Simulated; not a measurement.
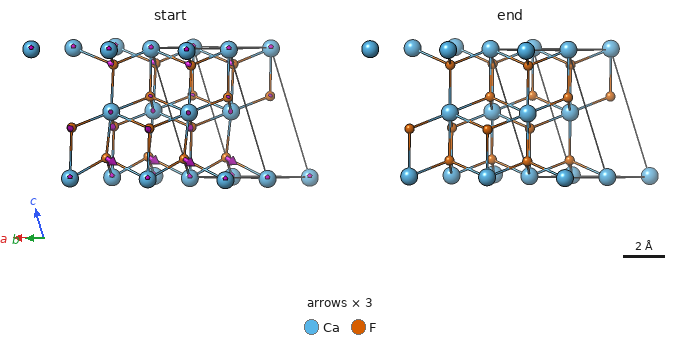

The structure of crystalline CaF2 (built on the fluorite type) before (left) and after (right) a relaxation, at one scale. The purple arrows give the displacements (the part carried along by the change of the cell is left out), magnified 3 times.

The picture is a ball-and-stick view of the cell of the calculation, reduced to other axes, repeated 2 × 2 × 1 with one cell outlined, seen from a free direction. Lengths and directions refer to the drawn axes.

Case: shaken.

Level of theory: DFT, PBEsol, plane waves, PAW. Set-up: plane-wave cutoff 420 eV; k-point mesh 6 × 6 × 6; occupations fermi dirac; smearing width 0.05 eV; no spin polarisation; cell and atoms relaxed; force threshold 0.01 eV/Å; at most 120 steps.

Question: What changed between the two?

Answer: The energy falls by 0.305 eV per cell of the calculation in 4 accepted moves (6 points after the start). The largest force component goes from 0.94 to 0.00022 eV/Å. Pressure: −1.57 GPa at the start and −0.03 GPa at the end. The SCF was repeated twice at an unchanged geometry on a basis and grid sized afresh for the cell, which shifted the energy by 7.7 meV per cell of the calculation at most. An F atom moves most relative to the cell: 0.24 Å along [−3 1 −1]. Largest moves by element: F 0.24 Å, Ca 0.08 Å. The drawn cell changes as follows: a 3.823 → 3.832 Å (+0.2 %), b 3.883 → 3.833 Å (−1.3 %), c 6.728 → 6.640 Å (−1.3 %), α 73.7° → 73.2°, β 73.5° → 73.2°, γ 60.9° → 60.0°; the volume changes by −3.4 %. Some distances before and after: Ca–F 2.620 → 2.347 Å, Ca–F 2.507 → 2.348 Å, Ca–F 2.244 → 2.347 Å, Ca–F 2.448 → 2.347 Å. Bond angles that change, for instance: Ca–F–Ca 119.0° → 109.5°, Ca–F–Ca 101.1° → 109.5°, Ca–F–Ca 101.7° → 109.5°. The space group (tolerance 0.01 Å) goes from P1 (No. 1) to Fm-3m (No. 225). The run took 2.1 min on 2 threads of Intel(R) Xeon(R) Processor @ 2.50GHz (Skylake/Cascade Lake), on a shared host, peak memory 0.51 GiB.
